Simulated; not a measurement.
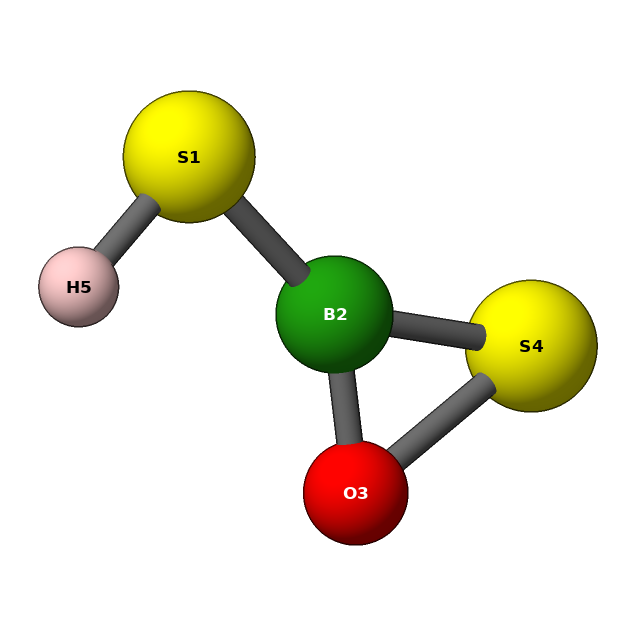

The questions are on Mulliken charges. Computed geometry: PBE-D4/def2-SVP optimisation. No frequency run is at hand to confirm it as a minimum. Properties computed with RKS PBE-D4/def2-SVP.

### Which atom carries the highest charge (most positive or least negative)?

H5 (0.11 e).

### And the lowest?

O3 (−0.14 e).

List the Mulliken charges.

```csv
atom,value (e)
S1,−0.03
B2,0.00
O3,−0.14
S4,0.07
H5,0.11
```

Mulliken values depend strongly on the basis set and can even reverse the polarity of a bond.

Time and hardware: the run behind this (5 atoms in its input) took 8.5 s of wall time on 2 threads of Arm Neoverse V2. The host was shared, and the program was a development build.
